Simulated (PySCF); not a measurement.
# C4H11GaO: runs on many settings, part 2 of 2

PySCF 2.14.0. Atoms count from 0. Earlier steps stand in the parts before.

## Step 5: Spin-spin couplings: PBE0/def2-SVP in chloroform

The job: settings as JSON, then the geometry in Å.

```
{"job": {"kind": "j", "xc": "PBE0", "basis": "def2-SVP", "solvent": "chloroform"}, "charge": 0, "multiplicity": 1}
C     -0.966423     0.406954    -1.165413
C     -0.313343    -0.014734     0.153028
C     -1.226210     0.331293     1.331792
C     -0.015395    -1.515681     0.139032
O      0.896223     0.703327     0.301239
Ga     2.574716     0.873306     0.485824
H     -1.905613    -0.119718    -1.312555
H     -0.296391     0.182030    -1.993471
H     -1.154768     1.477855    -1.154688
H     -2.172085    -0.197370     1.250352
H     -0.738946     0.051898     2.264520
H     -1.414264     1.402119     1.348221
H     -0.930927    -2.091183     0.028155
H      0.656969    -1.742905    -0.688212
H      0.475857    -1.795215     1.071006
H      2.934216     2.364559     0.567031
H      3.589387    -0.304505     0.557510
```

Level: PBE0/def2-SVP indirect spin-spin coupling, non-relativistic, IEF-PCM chloroform.

Standard output:

```text
coarse grid: 60512 points
cycle   1  E = -2158.0405652874  dE = -2.931e-02  |g| = 8.727e-01  |ddm| = 3.937e+00
cycle   2  E = -2157.6414067472  dE =  3.992e-01  |g| = 1.640e+00  |ddm| = 2.133e+00
cycle   3  E = -2158.1718952071  dE = -5.305e-01  |g| = 2.412e-01  |ddm| = 1.642e+00
cycle   4  E = -2158.1832908223  dE = -1.140e-02  |g| = 5.142e-02  |ddm| = 2.353e-01
cycle   5  E = -2158.1837232234  dE = -4.324e-04  |g| = 1.055e-02  |ddm| = 4.620e-02
cycle   6  E = -2158.1837378658  dE = -1.464e-05  |g| = 3.551e-03  |ddm| = 9.502e-03
cycle   7  E = -2158.1837402320  dE = -2.366e-06  |g| = 3.619e-04  |ddm| = 2.872e-03
final grid: 128424 points
cycle   8  E = -2158.1837097739  dE = -6.628e-08  |g| = 4.138e-04  |ddm| = 2.631e-03
cycle   9  E = -2158.1837097366  dE =  3.727e-08  |g| = 6.156e-04  |ddm| = 8.081e-04
cycle  10  E = -2158.1837098095  dE = -7.287e-08  |g| = 6.865e-05  |ddm| = 4.863e-04
cycle  11  E = -2158.1837098105  dE = -1.022e-09  |g| = 1.577e-05  |ddm| = 7.907e-05
cycle  12  E = -2158.1837098105  dE = -5.321e-11  |g| = 2.671e-06  |ddm| = 1.947e-05
converged SCF energy = -2158.1837098105

Indirect spin-spin couplings (Hz)
  i      j    bonds     total        FC       PSO       DSO        SD
  0 C    1 C    1     91.107    91.514    -0.697     0.291         -
  0 C    2 C    2      2.423     2.538    -0.139     0.024         -
  0 C    3 C    2      2.876     2.999    -0.150     0.027         -
  0 C    4 O    2     -7.677    -7.953     0.328    -0.052         -
  0 C    6 H    1    161.403   159.801     0.801     0.801         -
  0 C    7 H    1    166.964   165.353     0.769     0.842         -
  0 C    8 H    1    167.894   166.318     0.746     0.830         -
  0 C    9 H    3      0.765     0.713    -0.004     0.056         -
  0 C   10 H    3      8.298     8.412     0.302    -0.416         -
  0 C   11 H    3      2.761     2.700    -0.020     0.082         -
  0 C   12 H    3      0.727     0.676    -0.008     0.058         -
  0 C   13 H    3      2.709     2.638    -0.032     0.103         -
  0 C   14 H    3      8.178     8.289     0.296    -0.407         -
  0 C   15 H    4     -0.724    -0.555     0.082    -0.252         -
  0 C   16 H    4      0.291     0.523     0.112    -0.344         -
  1 C    2 C    1     91.026    91.431    -0.697     0.291         -
  1 C    3 C    1     85.485    85.875    -0.685     0.295         -
  1 C    4 O    1      2.145     2.475    -0.091    -0.239         -
  1 C    6 H    2     -3.161    -3.308     0.042     0.105         -
  1 C    7 H    2     -8.294    -8.366    -0.062     0.134         -
  1 C    8 H    2     -8.291    -8.357    -0.057     0.124         -
  1 C    9 H    2     -3.182    -3.329     0.042     0.105         -
  1 C   10 H    2     -8.306    -8.379    -0.063     0.135         -
  1 C   11 H    2     -8.272    -8.339    -0.056     0.123         -
  1 C   12 H    2     -3.998    -4.150     0.046     0.106         -
  1 C   13 H    2     -8.000    -8.092    -0.067     0.158         -
  1 C   14 H    2     -8.003    -8.095    -0.067     0.159         -
  1 C   15 H    3      5.422     5.866     0.103    -0.547         -
  1 C   16 H    3     -1.444    -1.122     0.045    -0.367         -
  2 C    3 C    2      2.868     2.991    -0.150     0.027         -
  2 C    4 O    2     -7.679    -7.957     0.329    -0.052         -
  2 C    6 H    3      0.765     0.713    -0.004     0.056         -
  2 C    7 H    3      8.299     8.414     0.302    -0.416         -
  2 C    8 H    3      2.764     2.702    -0.021     0.083         -
  2 C    9 H    1    161.405   159.803     0.800     0.802         -
  2 C   10 H    1    166.841   165.229     0.770     0.843         -
  2 C   11 H    1    168.024   166.449     0.744     0.831         -
  2 C   12 H    3      0.740     0.689    -0.009     0.060         -
  2 C   13 H    3      8.195     8.306     0.296    -0.408         -
  2 C   14 H    3      2.687     2.617    -0.032     0.103         -
  2 C   15 H    4     -0.726    -0.556     0.082    -0.252         -
  2 C   16 H    4      0.278     0.510     0.112    -0.343         -
  3 C    4 O    2     -2.624    -3.126     0.551    -0.050         -
  3 C    6 H    3      0.790     0.734    -0.012     0.068         -
  3 C    7 H    3      2.716     2.644    -0.026     0.098         -
  3 C    8 H    3      8.514     8.628     0.300    -0.414         -
  3 C    9 H    3      0.790     0.735    -0.013     0.068         -
  3 C   10 H    3      2.724     2.651    -0.027     0.099         -
  3 C   11 H    3      8.510     8.624     0.300    -0.414         -
  3 C   12 H    1    162.690   161.078     0.791     0.821         -
  3 C   13 H    1    165.861   164.202     0.776     0.883         -
  3 C   14 H    1    165.770   164.109     0.777     0.884         -
  3 C   15 H    4     -0.722    -0.294     0.143    -0.571         -
  3 C   16 H    4     -0.358    -0.373    -0.029     0.044         -
  4 O    6 H    3    -11.093   -11.184    -0.057     0.148         -
  4 O    7 H    3     -2.201    -1.970    -0.049    -0.183         -
  4 O    8 H    3     -1.929    -1.766     0.023    -0.186         -
  4 O    9 H    3    -11.063   -11.154    -0.057     0.148         -
  4 O   10 H    3     -2.191    -1.959    -0.049    -0.183         -
  4 O   11 H    3     -1.931    -1.768     0.023    -0.186         -
  4 O   12 H    3     -7.243    -7.404     0.007     0.154         -
  4 O   13 H    3     -1.587    -1.461     0.045    -0.172         -
  4 O   14 H    3     -1.610    -1.483     0.045    -0.173         -
  4 O   15 H    2    -29.055   -29.648     0.226     0.368         -
  4 O   16 H    2     -7.330    -8.339     0.369     0.639         -
  6 H    7 H    2    -12.364   -12.040     1.937    -2.260         -
  6 H    8 H    2    -12.420   -12.071     1.945    -2.295         -
  6 H    9 H    4      0.708     0.240    -0.909     1.376         -
  6 H   10 H    4     -0.152     0.229     1.092    -1.473         -
  6 H   11 H    4     -0.259    -0.205     0.360    -0.413         -
  6 H   12 H    4      0.709     0.230    -0.915     1.394         -
  6 H   13 H    4     -0.213    -0.207     0.338    -0.344         -
  6 H   15 H    5     -0.480     0.213     0.632    -1.325         -
  6 H   16 H    5     -0.543     0.139     0.589    -1.271         -
  7 H    8 H    2    -12.337   -12.115     1.880    -2.102         -
  7 H    9 H    4     -0.151     0.230     1.092    -1.473         -
  7 H   10 H    4      2.255     2.741     1.333    -1.818         -
  7 H   11 H    4     -0.436    -0.086     1.081    -1.431         -
  7 H   12 H    4     -0.232    -0.202     0.357    -0.387         -
  7 H   13 H    4      0.544    -0.162    -1.050     1.756         -
  7 H   14 H    4     -0.400    -0.078     1.070    -1.392         -
  7 H   15 H    5     -0.644     0.072     0.183    -0.899         -
  7 H   16 H    5     -0.639     0.017     0.098    -0.754         -
  8 H    9 H    4     -0.259    -0.206     0.358    -0.411         -
  8 H   10 H    4     -0.435    -0.085     1.081    -1.431         -
  8 H   11 H    4      0.461    -0.161    -1.021     1.643         -
  8 H   12 H    4     -0.184     0.201     1.093    -1.477         -
  8 H   13 H    4     -0.411    -0.079     1.075    -1.406         -
  8 H   14 H    4      2.273     2.754     1.330    -1.811         -
  8 H   16 H    5     -1.200    -0.026     0.521    -1.695         -
  9 H   10 H    2    -12.349   -12.026     1.936    -2.259         -
  9 H   11 H    2    -12.386   -12.035     1.948    -2.299         -
  9 H   12 H    4      0.710     0.229    -0.919     1.400         -
  9 H   14 H    4     -0.216    -0.209     0.341    -0.347         -
  9 H   15 H    5     -0.484     0.211     0.632    -1.327         -
  9 H   16 H    5     -0.545     0.137     0.589    -1.271         -
 10 H   11 H    2    -12.345   -12.126     1.878    -2.097         -
 10 H   12 H    4     -0.233    -0.205     0.352    -0.379         -
 10 H   13 H    4     -0.400    -0.078     1.071    -1.393         -
 10 H   14 H    4      0.542    -0.166    -1.052     1.760         -
 10 H   15 H    5     -0.649     0.072     0.182    -0.903         -
 10 H   16 H    5     -0.638     0.017     0.095    -0.751         -
 11 H   12 H    4     -0.178     0.206     1.093    -1.478         -
 11 H   13 H    4      2.276     2.757     1.331    -1.811         -
 11 H   14 H    4     -0.416    -0.085     1.074    -1.405         -
 11 H   16 H    5     -1.201    -0.025     0.520    -1.696         -
 12 H   13 H    2    -12.261   -11.996     1.921    -2.185         -
 12 H   14 H    2    -12.281   -12.019     1.918    -2.180         -
 12 H   15 H    5     -1.014     0.153     0.708    -1.875         -
 12 H   16 H    5     -0.516    -0.242     0.544    -0.819         -
 13 H   14 H    2    -12.039   -11.982     1.834    -1.891         -
 13 H   15 H    5     -1.854    -0.003     0.397    -2.248         -
 13 H   16 H    5      0.615     0.125    -0.442     0.932         -
 14 H   15 H    5     -1.861    -0.003     0.397    -2.254         -
 14 H   16 H    5      0.619     0.124    -0.447     0.942         -
 15 H   16 H    2     47.428    53.187     0.743    -6.502         -
```

Wall time 36 s (1 thread of Arm Neoverse V2, shared host); peak memory 1 GiB.

The basis is not made for couplings: without tight functions at the nuclei these values are rough.

Beyond four bonds or across contacts, the largest of 1 Hz or more: H14–H15 -1.9 Hz, H13–H15 -1.9 Hz, H11–H16 -1.2 Hz, H8–H16 -1.2 Hz.

Couplings of 1 Hz or more over one to four bonds, nine at most for each number, with means over like pairs (isotopes 13C, 1H, 17O):

| pair | bonds | J (Hz) | Fermi contact (Hz) |
| --- | --- | --- | --- |
| C0–H6 | 1 | 165.2 | 163.6 |
| C0–C1 | 1 | 89.2 | 89.6 |
| C1–O4 | 1 | 2.1 | 2.5 |
| H15–H16 | 2 | 47.4 | 53.2 |
| O4–H15 | 2 | -18.2 | -19.0 |
| H6–H7 | 2 | -12.3 | -12.0 |
| C1–H6 | 2 | -6.6 | -6.7 |
| C0–O4 | 2 | -6.0 | -6.3 |
| C0–C2 | 2 | 2.7 | 2.8 |
| O4–H6 | 3 | -4.5 | -4.5 |
| C0–H9 | 3 | 3.9 | 3.9 |
| C1–H15 | 3 | 2.0 | 2.4 |

Means hide unlike values in this fixed geometry: O4–H15 from -29.1 to -7.3 Hz; C1–H6 from -8.3 to -3.2 Hz; C0–O4 from -7.7 to -2.6 Hz. They hold only if the pairs exchange fast.

The spin-dipole term was not solved, so all couplings lack that part.

The response was solved for the nuclei of C, H alone, so couplings that need other nuclei can be missing.

Quadrupole couplings from the field gradients of the same density:

| atom | isotope | eQq/h (MHz) | η |
| --- | --- | --- | --- |
| Ga5 | 69Ga | 101.2 | 0.47 |
| O4 | 17O | -9.758 | 0.28 |

Shifts (PBE0/pcSseg-1, unscaled) and these couplings together give the proton spectrum at 400 MHz below. Couplings to quadrupolar nuclei are left out.

1H NMR δ 5.55 (br, 2H), 1.42 (s, 9H).

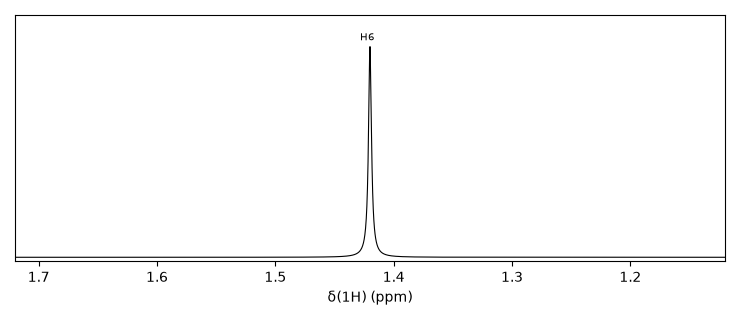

Simulated proton spectrum at 400 MHz, by exact diagonalisation of each spin system; lines 1.2 Hz wide, exchangeable protons uncoupled, protons on B, Al or Ga left out.

## Step 6: Ultraviolet spectrum: PBE0/def2-SVPD

Same as in step 5 but for these lines:

```diff
@@ -1,4 +1,4 @@
-{"job": {"kind": "j", "xc": "PBE0", "basis": "def2-SVP", "solvent": "chloroform"}, "charge": 0, "multiplicity": 1}
+{"job": {"kind": "uv", "xc": "PBE0", "basis": "def2-SVPD", "nstates": 1, "ntriplets": 2, "tda": true, "scf": {"max_cycle": 53}}, "charge": 2, "multiplicity": 1}
 C     -0.966423     0.406954    -1.165413
-C     -0.313343    -0.014734     0.153028
+C      0.992817    -0.858110     2.789910
 C     -1.226210     0.331293     1.331792
```

Method: TDA PBE0/def2-SVPD, vertical, gas phase, core orbitals frozen in the response.

Standard output:

```text
final grid: 128424 points
cycle   1  E = -2155.9161508000  dE =  6.442e-01  |g| = 1.330e+00  |ddm| = 5.662e+00
cycle   2  E = -2144.0777699884  dE =  1.184e+01  |g| = 4.503e+00  |ddm| = 5.665e+00
cycle   3  E = -2150.0605332016  dE = -5.983e+00  |g| = 3.717e+00  |ddm| = 3.374e+00
cycle   4  E = -2149.4813505514  dE =  5.792e-01  |g| = 3.948e+00  |ddm| = 8.778e-01
cycle   5  E = -2149.1584730782  dE =  3.229e-01  |g| = 3.946e+00  |ddm| = 2.770e-01
cycle   6  E = -2150.3434493050  dE = -1.185e+00  |g| = 4.028e+00  |ddm| = 6.178e-01
cycle   7  E = -2149.5271757430  dE =  8.163e-01  |g| = 4.018e+00  |ddm| = 5.997e-01
cycle   8  E = -2149.2694073756  dE =  2.578e-01  |g| = 3.976e+00  |ddm| = 3.116e-01
cycle   9  E = -2150.0385269464  dE = -7.691e-01  |g| = 4.058e+00  |ddm| = 3.858e-01
cycle  10  E = -2142.5577184134  dE =  7.481e+00  |g| = 5.114e+00  |ddm| = 1.016e+01
[... 33 cycles left out ...]
cycle  44  E = -2147.9064297754  dE =  4.697e+00  |g| = 4.158e+00  |ddm| = 5.414e+00
cycle  45  E = -2148.8383089021  dE = -9.319e-01  |g| = 4.036e+00  |ddm| = 5.176e-01
cycle  46  E = -2148.5736068507  dE =  2.647e-01  |g| = 4.080e+00  |ddm| = 2.536e-01
cycle  47  E = -2148.4859253624  dE =  8.768e-02  |g| = 4.046e+00  |ddm| = 4.391e-01
cycle  48  E = -2148.5518141569  dE = -6.589e-02  |g| = 4.041e+00  |ddm| = 4.664e-01
cycle  49  E = -2148.7419169118  dE = -1.901e-01  |g| = 4.059e+00  |ddm| = 5.856e-01
cycle  50  E = -2148.0555234631  dE =  6.864e-01  |g| = 4.019e+00  |ddm| = 2.941e+00
cycle  51  E = -2148.1627720525  dE = -1.072e-01  |g| = 4.218e+00  |ddm| = 2.171e+00
cycle  52  E = -2146.1662566685  dE =  1.997e+00  |g| = 4.406e+00  |ddm| = 8.926e+00
cycle  53  E = -2152.2674882338  dE = -6.101e+00  |g| = 2.335e+00  |ddm| = 7.921e+00
SCF not converged, last energy = -2152.2674882338
```

It took 71 s on 1 thread of Arm Neoverse V2, shared host; peak memory 0.82 GiB.

Diagnosis: After 53 cycles the gradient is still 2.3e+00, on a distorted geometry. Besides, the charge was set to +2 in this input. The remedy is to restore the charge, and undo the other change. Numbers printed on the way are no properties of the molecule.

## Step 7: Summary of results

The summary covers parts 1 to 2.

| quantity | value |
| --- | --- |
| 13C shifts against TMS (PBE0/pcSseg-1, means over atoms taken as alike) | 78.0, 35.4 ppm |
| 1H shifts against TMS (PBE0/pcSseg-1, means over atoms taken as alike) | 5.55, 1.42 ppm |
| 17O shifts against H2O (PBE0/pcSseg-1) | 192.7 ppm |
| shieldings of Ga (PBE0/pcSseg-1) | Ga5 1366.1 ppm |
| lowest singlet (PBE0/def2-SVPD) | 5.02 eV (247 nm), f = 0.000 |
| brightest single state of those computed | state 2, 6.12 eV, f = 0.116 |
| lowest triplet | 4.74 eV |
| largest coupling of the table (PBE0/def2-SVP) | 1J(C,H) C0–H6, 165.2 Hz (mean over like pairs) |
| property runs in this session | 5, of which 1 failed and 1 gave unsound results |

Single values in the summary come from the first sound run of each kind (PBE0/pcSseg-1; PBE0/def2-SVPD; PBE0/def2-SVP), which need not be the best level. The most deshielded carbon is C1 (fully substituted sp3 carbon bonded to O), at 78.0 ppm: deshielded by the electronegative neighbour. At PBE0/pcSseg-1: The largest span, 335 ppm, is at Ga5, where the paramagnetic term is -1275 ppm. The lowest singlet, at 5.02 eV, is HOMO→LUMO 0.99 and is dark; of the 6 states computed, the strongest absorption comes from state 2 at 6.12 eV (the last state computed absorbs too, and its partners may lie past the list). The lowest triplet lies 0.28 eV below the lowest singlet (triplets in Tamm-Dancoff, singlets in full TDDFT). Of the pairs tabulated at PBE0/def2-SVP, C0–H6 (mean over like pairs) couples most strongly (165.2 Hz; Fermi contact 163.6 Hz). Spin-orbit coupling is left out, which matters for shieldings and couplings at and beside the heavy atoms. Couplings from bases without tight functions are rough.
